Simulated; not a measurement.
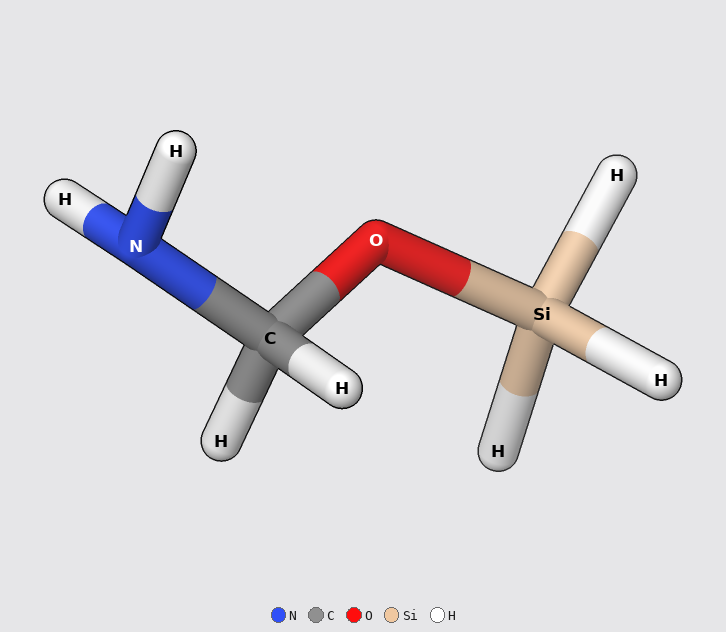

The structure as it stands in the input.

The calculation was set up as follows.

```yaml
crystal:
  periodic: [false, false, false]
  atoms:
    - {symbol: N, position_ang: [-1.796538, 1.099788, -0.223611]}
    - {symbol: C, position_ang: [-0.862140, 0.165416, 0.287346]}
    - {symbol: O, position_ang: [0.380620, 0.189302, -0.416064]}
    - {symbol: Si, position_ang: [1.648801, -0.785325, -0.039914]}
    - {symbol: H, position_ang: [-2.009751, 0.910716, -1.194332]}
    - {symbol: H, position_ang: [-1.443043, 2.045281, -0.155839]}
    - {symbol: H, position_ang: [-1.292583, -0.840115, 0.216606]}
    - {symbol: H, position_ang: [-0.678049, 0.390904, 1.344073]}
    - {symbol: H, position_ang: [2.106038, -0.554796, 1.359902]}
    - {symbol: H, position_ang: [2.735138, -0.455108, -0.990859]}
    - {symbol: H, position_ang: [1.277007, -2.223162, -0.166708]}
basis:
  gaussian: {orbitals: def2-SVP}
hamiltonian: {xc: {name: r2SCAN}, dispersion: d4}
md: {timestep: 1 fs, n_steps: 20, ensemble: nve, temperature: 1000, initial_velocities: maxwell_boltzmann, seed: 187}
```

Command:

```sh
dft run in.yaml --threads 2 --pin off --events-out ev --progress --plain --max-ram 4352MiB
```

Output (its end):

```
mean field -12556.14621512 eV, -461.4298625442 hartree, gradient 2.1e-5 eV, S^2 0.000000; 1 other end points of the search recorded, 0 dependent functions left out
the calculation of the forces begins
reference -12556.14622573 eV, -461.4298629338 hartree; 21, 21 occupied and 74, 74 virtual orbitals, 1075 factors
md step    20: t =    20.00 fs  T =   407.9 K  F+E_penalty+E_count = -12556.19107751 eV  E_kin = 0.474538 eV  conserved = -12555.71653913 eV  (28 SCF iters, 3 dispersion substeps)
Total energy: -12556.19108812 eV, -461.4315115963 hartree
Atom 0 at    -1.799076     1.132824    -0.287616 Å, force    -0.259502    -1.648519    -0.949994 eV/Å
Atom 1 at    -0.957674     0.191699     0.357197 Å, force    -0.737579    -2.017971    -1.876552 eV/Å
Atom 2 at     0.343596     0.133511    -0.347992 Å, force    -1.198409    -0.281729     0.388554 eV/Å
Atom 3 at     1.701741    -0.788145    -0.081125 Å, force    -1.032771    -1.289970     1.357578 eV/Å
Atom 4 at    -1.538409     0.944620    -1.250423 Å, force    -0.715942     0.503327    -0.723494 eV/Å
Atom 5 at    -1.599322     2.095709    -0.104341 Å, force     0.627500     0.658681     0.344577 eV/Å
Atom 6 at    -1.537922    -0.878147     0.486829 Å, force     1.707770     2.080532    -0.762398 eV/Å
Atom 7 at    -0.795002     0.560302     1.296014 Å, force     0.793543     0.727260     3.344314 eV/Å
Atom 8 at     2.233674    -0.613959     1.314437 Å, force    -0.169302    -0.042094     0.024210 eV/Å
Atom 9 at     2.748392    -0.339262    -0.920398 Å, force     0.952820     0.529402    -1.174103 eV/Å
Atom 10 at     1.469586    -2.303721    -0.284406 Å, force     0.031872     0.781082     0.027309 eV/Å
Dipole moment:     0.005790     0.134031     0.045580 e Å
```

The calculation finished and met its thresholds.

The calculation behind this (11 atoms in its input) needed 52 s (wall time) on 2 threads of Arm Neoverse V2. The host was shared, and the program was a development build.
